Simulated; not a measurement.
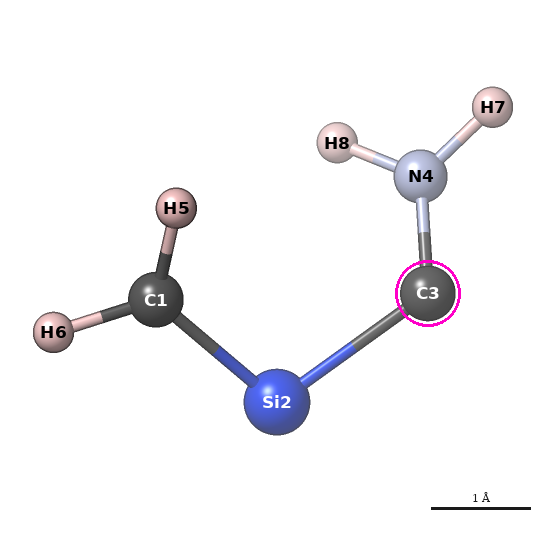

Orthographic view. Distant atoms are faded towards the background colour. The species has charge −1 and is a spin singlet. The geometry was computed by an optimisation with PBE0-D4/def2-TZVPD. No frequency run is at hand to confirm it as a minimum.

> Which atoms are bonded to the circled atom?

The circled atom is C3; it is bonded to Si2, N4.

> Which atom is farthest from the viewer?

H8, 1.0 Å behind the mean position.

> Which two atoms are farthest apart in space?

H6 and H7, 5.09 Å.

> What is the shortest path along bonds from the circled atom to H6?

C3–Si2–C1–H6, 3 bonds; through space the two are 3.85 Å apart.

Time and hardware: a run of the PBE0-D4/def2-TZVPD calculation behind this (8 atoms in its input) needed 40 s on 2 threads of Arm Neoverse V2. The host was shared with other jobs. The program was a development build.
